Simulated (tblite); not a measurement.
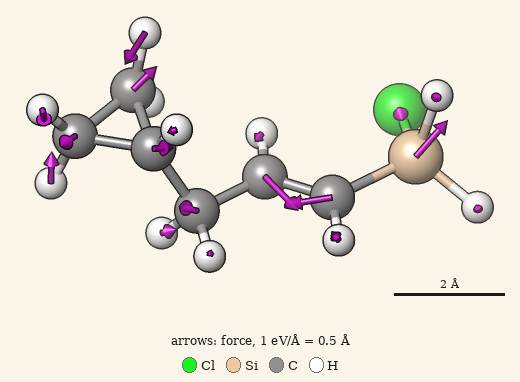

Starting geometry of C6H11ClSi with the computed forces as purple arrows. Style: ball-and-stick. Shown at a tilt.

Theory: GFN2-xTB geometry optimisation, gas phase (tblite). 

Is this structure relaxed? If not, where do the atoms go?

It isn't relaxed: the largest force vector, on a C atom, is 2.02 eV/Å. The final displacements have little in common with the starting forces (cosine between the two patterns 0.15). The energy falls by 13.5 kcal/mol in 140 geometry steps. The largest move after the best rigid fit is that of an H atom, 0.88 Å. Largest moves by element: H 0.88 Å, Cl 0.68 Å, C 0.41 Å, Si 0.30 Å. Among the contacts that change: Cl–Si 2.077 → 2.020 Å, C–H 1.131 → 1.079 Å, C–Si 1.824 → 1.875 Å, H–Si 1.493 → 1.463 Å. Bond angles that change, for instance: C–C–C 111.9° → 119.8°, C–C–H 121.6° → 114.7°, C–C–H 111.9° → 118.7°. Among other motions, torsion angles change about C–Si by about 25°.

Run time: the GFN2-xTB geometry optimisation behind this (19 atoms in its input) took 2 s of wall time on one thread of Intel Xeon at 2.7 GHz, with a peak memory of 0.18 GiB. The host was shared, so the time is rough.
